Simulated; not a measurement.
# States layer by layer in Se/Al(100)

The density of states of Se/Al(100), projected onto the atoms of each layer (PBE, 6 × 6 k-points in the plane). Symbols along the top name the layers, the dashed line is the Fermi level. The brightest or darkest 1 % of values share one colour.

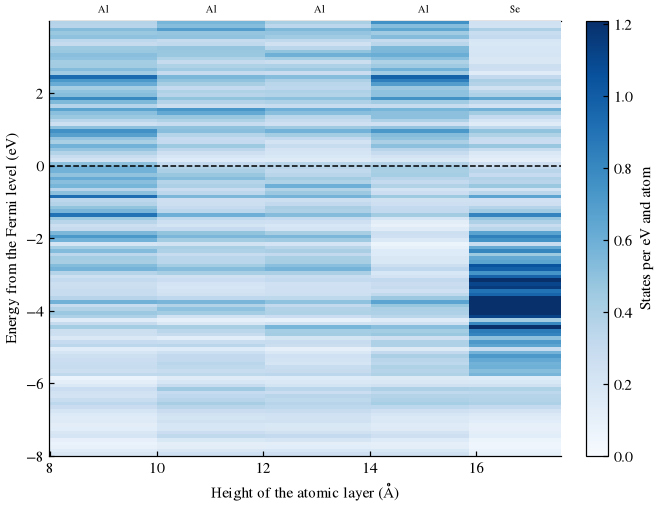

Within 1 eV of the Fermi level the Al layer at 9.0 Å has the most states, 0.52 per eV and atom, and the Se layer at 16.7 Å the fewest, 0.33. There is one Se atom to 16.4 Å² of surface. Se sits on the upper face alone, in hollows; whether it would rather sit elsewhere isn't told here. The lower face is bare.

Unless a measurement is named, the values are calculated.

Cost of the run (relaxation of atoms and DOS, PBE, Al8Se, 18 atoms, k-mesh 6×6×1, cutoff 420 eV): 94 s of wall time on 4 threads of Arm Neoverse N1, shared host.
